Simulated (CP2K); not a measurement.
# Near-edge X-ray absorption of 3-hydroxypyridine by TDDFT, part 2 of 2

Where do the core excitations of 3-hydroxypyridine lie (C K edge), and which settings decide that?

CP2K 2026.2; core excitations of 3-hydroxypyridine by linear-response TDDFT with core-valence separation.

So far. Step 2 (Geometry): The optimisation converged. Bond lengths (Å): O1–C2 1.377, C2–C3 1.398, C2–C7 1.404, C3–C4 1.393, C4–C5 1.400, C5–N6 1.345, N6–C7 1.342, O–H 0.974, C–H 1.089 to 1.096.

## 4. GW2X correction, C K edge

Level of this step: core excitations by linear-response TDDFT with core-valence separation, all-electron GAPW, PBEh(45%), GW2X correction of the core level (CP2K).

Changed: GW2X switched on. The orbitals of the earlier run with this functional and basis are copied in, so most of the SCF is skipped.

run.inp reads:

```
&GLOBAL
  PROJECT mol
  RUN_TYPE ENERGY
  PRINT_LEVEL LOW
  PREFERRED_DIAG_LIBRARY SCALAPACK
&END GLOBAL
&FORCE_EVAL
  &DFT
    BASIS_SET_FILE_NAME EMSL_BASIS_SETS
    POTENTIAL_FILE_NAME POTENTIAL
    AUTO_BASIS RI_XAS MEDIUM
    CHARGE 0
    &MGRID
      CUTOFF 300
      REL_CUTOFF 50
      NGRIDS 5
    &END MGRID
    &QS
      METHOD GAPW
    &END QS
    &POISSON
      PERIODIC NONE
      PSOLVER WAVELET
    &END POISSON
    &SCF
      SCF_GUESS RESTART
      EPS_SCF 1.0E-07
      MAX_SCF 60
    &END SCF
    &XC
      &XC_FUNCTIONAL
        &HYB_GGA_XC_PBEH
          _BETA 0.45
        &END HYB_GGA_XC_PBEH
      &END XC_FUNCTIONAL
      &HF
        FRACTION 0.45
        &MEMORY
          MAX_MEMORY 4800
        &END MEMORY
      &END HF
    &END XC
    &XAS_TDP
      &DONOR_STATES
        DEFINE_EXCITED BY_INDEX
        ATOM_LIST 2 3 4 5 7
        STATE_TYPES 1s 1s 1s 1s 1s
        N_SEARCH 7
        LOCALIZE
      &END DONOR_STATES
      TAMM_DANCOFF T
      N_EXCITED 30
      GRID C 150 200
      &KERNEL
        RI_REGION 3
        &XC_FUNCTIONAL
          &HYB_GGA_XC_PBEH
            _BETA 0.45
          &END HYB_GGA_XC_PBEH
        &END XC_FUNCTIONAL
        &EXACT_EXCHANGE
          FRACTION 0.45
        &END EXACT_EXCHANGE
      &END KERNEL
      &GW2X
      &END GW2X
    &END XAS_TDP
    &LOCALIZE
    &END LOCALIZE
  &END DFT
  &SUBSYS
    &CELL
      ABC 14 14 14
      PERIODIC NONE
    &END CELL
    &TOPOLOGY
      &CENTER_COORDINATES
      &END CENTER_COORDINATES
    &END TOPOLOGY
    &COORD
      O     2.239843    0.728267   -0.372301
      C     0.968537    0.255539   -0.135819
      C    -0.115649    1.084817   -0.436110
      C    -1.397670    0.596362   -0.192164
      C    -1.554666   -0.691262    0.333209
      N    -0.518172   -1.498529    0.620403
      C     0.714361   -1.021703    0.388744
      H     2.878792    0.039406   -0.115190
      H     0.056508    2.078978   -0.846754
      H    -2.271874    1.209938   -0.410061
      H    -2.549786   -1.093323    0.533415
      H     1.549777   -1.688491    0.632628
    &END COORD
    &KIND O
      BASIS_SET aug-cc-pVDZ
      POTENTIAL ALL
    &END KIND
    &KIND C
      BASIS_SET aug-cc-pVDZ
      POTENTIAL ALL
    &END KIND
    &KIND N
      BASIS_SET aug-cc-pVDZ
      POTENTIAL ALL
    &END KIND
    &KIND H
      BASIS_SET aug-cc-pVDZ
      POTENTIAL ALL
    &END KIND
  &END SUBSYS
&END FORCE_EVAL
```

On the command line:

```console
OMP_NUM_THREADS=2 cp2k.psmp -i run.inp -o run.out
```

Numbers of over 12 decimals in the logs are rounded to 6 here.

Output:

```text
 [... SCF ...]
 Total energy:                                              -323.198609
 [...]
  # Start of calculations for donor state of type 1s for atom   4 of kind C
    The following localized MO(s) have been associated with the donor state(s)
    based on the overlap with the components of a minimal STO basis:
                                             Spin   MO index     overlap(sum)
                                                1          7          0.98039
    The next best overlap for spin 1 is 0.00000 for MO with index    1
    Mulliken population analysis retricted to the associated MO(s) yields:
                                                  Spin  MO index     charge
                                                     1         7      0.979
    - GW2X correction for donor MO with spin  1 and MO index    7:
                             iteration                convergence (eV)
                                     1                       11.133174
                                     2                        2.147213
                                     3                        0.030534
                                     4                        0.000005
      Final GW2X shift for this donor MO (eV):   5.794708
    Calculations done:
    First singlet XAS excitation energy (eV):                287.190470
    Ionization potentials for XPS (GW2X):                    292.277165
  # Start of calculations for donor state of type 1s for atom   5 of kind C
    The following localized MO(s) have been associated with the donor state(s)
    based on the overlap with the components of a minimal STO basis:
                                             Spin   MO index     overlap(sum)
                                                1          5          0.98520
    The next best overlap for spin 1 is 0.00000 for MO with index    1
    Mulliken population analysis retricted to the associated MO(s) yields:
                                                  Spin  MO index     charge
                                                     1         5      0.984
    - GW2X correction for donor MO with spin  1 and MO index    5:
                             iteration                convergence (eV)
[...]
Final GW2X shift for this donor MO (eV):   5.726594
    Calculations done:
    First singlet XAS excitation energy (eV):                287.630659
    Ionization potentials for XPS (GW2X):                    292.641568
  # Computing the RI 3-center Exchange integrals for batch    2(/   3) of 1 atoms of kind: C
  # Start of calculations for donor state of type 1s for atom   7 of kind C
    The following localized MO(s) have been associated with the donor state(s)
    based on the overlap with the components of a minimal STO basis:
                                             Spin   MO index     overlap(sum)
[...]
The next best overlap for spin 1 is 0.00000 for MO with index    1
    Mulliken population analysis retricted to the associated MO(s) yields:
                                                  Spin  MO index     charge
[...]
- GW2X correction for donor MO with spin  1 and MO index    4:
                             iteration                convergence (eV)
[...]
Final GW2X shift for this donor MO (eV):   5.643066
    Calculations done:
    First singlet XAS excitation energy (eV):                287.525715
    Ionization potentials for XPS (GW2X):                    292.752083
  # Computing the RI 3-center Exchange integrals for batch    3(/   3) of 2 atoms of kind: C
  # Start of calculations for donor state of type 1s for atom   2 of kind C
    The following localized MO(s) have been associated with the donor state(s)
    based on the overlap with the components of a minimal STO basis:
                                             Spin   MO index     overlap(sum)
[...]
The next best overlap for spin 1 is 0.00000 for MO with index    1
    Mulliken population analysis retricted to the associated MO(s) yields:
                                                  Spin  MO index     charge
[...]
- GW2X correction for donor MO with spin  1 and MO index    3:
                             iteration                convergence (eV)
[...]
Final GW2X shift for this donor MO (eV):   5.682304
    Calculations done:
    First singlet XAS excitation energy (eV):                288.863231
    Ionization potentials for XPS (GW2X):                    293.810337
  # Start of calculations for donor state of type 1s for atom   3 of kind C
    The following localized MO(s) have been associated with the donor state(s)
    based on the overlap with the components of a minimal STO basis:
                                             Spin   MO index     overlap(sum)
                                                1          6          0.98056
    The next best overlap for spin 1 is 0.00000 for MO with index    1
    Mulliken population analysis retricted to the associated MO(s) yields:
                                                  Spin  MO index     charge
                                                     1         6      0.979
    - GW2X correction for donor MO with spin  1 and MO index    6:
                             iteration                convergence (eV)
[...]
3                        0.030349
                                     4                        0.000005
      Final GW2X shift for this donor MO (eV):   5.774834
    Calculations done:
    First singlet XAS excitation energy (eV):                287.046714
    Ionization potentials for XPS (GW2X):                    292.373993
  !===========================================================================!
  !     End of TDDFPT driven X-rays absorption spectroscopy calculations      !
  !===========================================================================!
 ENERGY| Total FORCE_EVAL ( QS ) energy [hartree]           -321.577170
```

Wall time 54 s (2 threads of Arm Neoverse V1, shared host); peak memory 2.6 GiB; 96 s of CPU time.

The closing ENERGY line (-321.577 Ha) differs from the SCF total energy (-323.199 Ha); it is printed after the GW2X step and isn't used here.

Against PBEh(45%) in aug-cc-pVDZ, the leading lines move by +5.68 eV (C2, to 288.86), +5.78 eV (C3, to 287.05), +5.79 eV (C4, to 287.19), +5.73 eV (C5, to 287.63) and +5.65 eV (C7, to 287.53).

| atom | GW2X shift (eV) | core ionisation energy (eV) | leading line (eV) | term value (eV) |
| --- | --- | --- | --- | --- |
| C2 | 5.68 | 293.81 | 288.86 | 4.95 |
| C3 | 5.77 | 292.37 | 287.05 | 5.32 |
| C4 | 5.79 | 292.28 | 287.19 | 5.09 |
| C5 | 5.73 | 292.64 | 287.63 | 5.01 |
| C7 | 5.64 | 292.75 | 287.53 | 5.22 |

## 5. Another basis, C K edge

Changed: basis from aug-cc-pVDZ to 6-311G**.

run.inp reads:

```
&GLOBAL
  PROJECT mol
  RUN_TYPE ENERGY
  PRINT_LEVEL LOW
  PREFERRED_DIAG_LIBRARY SCALAPACK
&END GLOBAL
&FORCE_EVAL
  &DFT
    BASIS_SET_FILE_NAME EMSL_BASIS_SETS
    POTENTIAL_FILE_NAME POTENTIAL
    AUTO_BASIS RI_XAS MEDIUM
    CHARGE 0
    &MGRID
      CUTOFF 300
      REL_CUTOFF 50
      NGRIDS 5
    &END MGRID
    &QS
      METHOD GAPW
    &END QS
    &POISSON
      PERIODIC NONE
      PSOLVER WAVELET
    &END POISSON
    &SCF
      SCF_GUESS ATOMIC
      EPS_SCF 1.0E-07
      MAX_SCF 60
    &END SCF
    &XC
      &XC_FUNCTIONAL
        &HYB_GGA_XC_PBEH
          _BETA 0.45
        &END HYB_GGA_XC_PBEH
      &END XC_FUNCTIONAL
      &HF
        FRACTION 0.45
        &MEMORY
          MAX_MEMORY 4800
        &END MEMORY
      &END HF
    &END XC
    &XAS_TDP
      &DONOR_STATES
        DEFINE_EXCITED BY_INDEX
        ATOM_LIST 2 3 4 5 7
        STATE_TYPES 1s 1s 1s 1s 1s
        N_SEARCH 7
        LOCALIZE
      &END DONOR_STATES
      TAMM_DANCOFF T
      N_EXCITED 30
      GRID C 150 200
      &KERNEL
        RI_REGION 3
        &XC_FUNCTIONAL
          &HYB_GGA_XC_PBEH
            _BETA 0.45
          &END HYB_GGA_XC_PBEH
        &END XC_FUNCTIONAL
        &EXACT_EXCHANGE
          FRACTION 0.45
        &END EXACT_EXCHANGE
      &END KERNEL
    &END XAS_TDP
    &LOCALIZE
    &END LOCALIZE
  &END DFT
  &SUBSYS
    &CELL
      ABC 14 14 14
      PERIODIC NONE
    &END CELL
    &TOPOLOGY
      &CENTER_COORDINATES
      &END CENTER_COORDINATES
    &END TOPOLOGY
    &COORD
      O     2.239843    0.728267   -0.372301
      C     0.968537    0.255539   -0.135819
      C    -0.115649    1.084817   -0.436110
      C    -1.397670    0.596362   -0.192164
      C    -1.554666   -0.691262    0.333209
      N    -0.518172   -1.498529    0.620403
      C     0.714361   -1.021703    0.388744
      H     2.878792    0.039406   -0.115190
      H     0.056508    2.078978   -0.846754
      H    -2.271874    1.209938   -0.410061
      H    -2.549786   -1.093323    0.533415
      H     1.549777   -1.688491    0.632628
    &END COORD
    &KIND O
      BASIS_SET 6-311G**
      POTENTIAL ALL
    &END KIND
    &KIND C
      BASIS_SET 6-311G**
      POTENTIAL ALL
    &END KIND
    &KIND N
      BASIS_SET 6-311G**
      POTENTIAL ALL
    &END KIND
    &KIND H
      BASIS_SET 6-311G**
      POTENTIAL ALL
    &END KIND
  &END SUBSYS
&END FORCE_EVAL
```

Output:

```text
 [... SCF ...]
 Total energy:                                              -323.225982
 [...]
  # Start of calculations for donor state of type 1s for atom   4 of kind C
    The following localized MO(s) have been associated with the donor state(s)
    based on the overlap with the components of a minimal STO basis:
                                             Spin   MO index     overlap(sum)
                                                1          7          0.99916
[...]
Mulliken population analysis retricted to the associated MO(s) yields:
                                                  Spin  MO index     charge
                                                     1         6      1.000
    Calculations done:
    First singlet XAS excitation energy (eV):                281.024069
  !===========================================================================!
  !     End of TDDFPT driven X-rays absorption spectroscopy calculations      !
  !===========================================================================!
 ENERGY| Total FORCE_EVAL ( QS ) energy [hartree]           -323.225982
```

It took 68 s on 2 threads; peak memory 1.8 GiB.

Against PBEh(45%) in aug-cc-pVDZ, the leading lines move by -0.20 eV (C2, to 282.98), -0.25 eV (C3, to 281.02), -0.27 eV (C4, to 281.13), -0.25 eV (C5, to 281.65) and -0.23 eV (C7, to 281.65). The next line of C2 over the strength cut lies 3.42 eV higher, against 2.86.

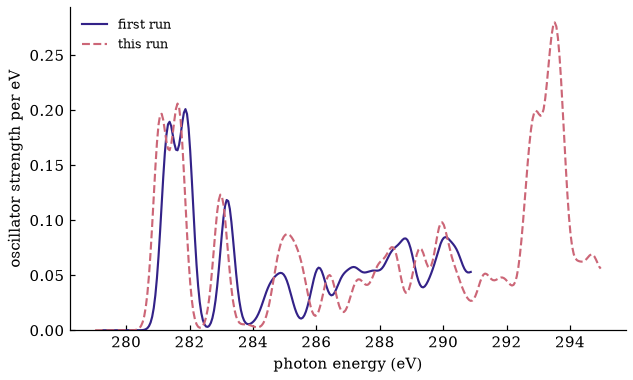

This run beside the first.

## 6. The C K edge level by level

```csv
level,exact exchange (%),C2 (eV),C3 (eV),C4 (eV),C5 (eV),C7 (eV)
PBEh(45%),45,283.18,281.27,281.40,281.90,281.88
PBEh(45%) + GW2X,45,288.86,287.05,287.19,287.63,287.53
```

Leading lines.

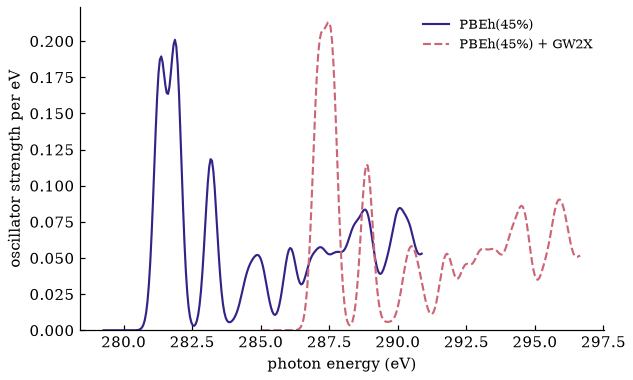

The spectrum at each level.

## 7. Summary of results

```yaml
c_1s_ionisation_energy_pbeh_45_gw2x: C2 293.81, C3 292.37, C4 292.28, C5 292.64 and C7 292.75 eV
c_k_edge_leading_lines_pbeh_45_gw2x: C2 288.86 eV, C3 287.05 eV, C4 287.19 eV, C5 287.63 eV and C7 287.53 eV
```

**Reading.** At PBEh(45%) + GW2X the leading lines run from C3 (bonded to 2 C and H) to C2 (bonded to 2 C and O) over 1.81 eV. Not shown: PBE at the C K edge, which gave a spurious low root or one that runs against the share of exact exchange. Lines are vertical, at one geometry, with no vibrational structure. GW2X ionisation energies and lines can be off by 1 to 2 eV either way, and a good line position may hide errors that cancel. These values hold no scalar relativity, about 0.1 eV for C 1s. Rydberg lines, and the discretised continuum above threshold, depend on the basis and the box.

[Banner, clock and machine lines of the logs are left out without a mark of their own.]

[Logs are printed without paths, hosts, clocks, repeated set-up lines and the standing remarks that a program may print on its own settings, such as how far it seeks lower states.]

[Hosts, paths, dates, database ids (printed as entryN), source tags and the programs' standing remarks are cut or masked in the printed files.]
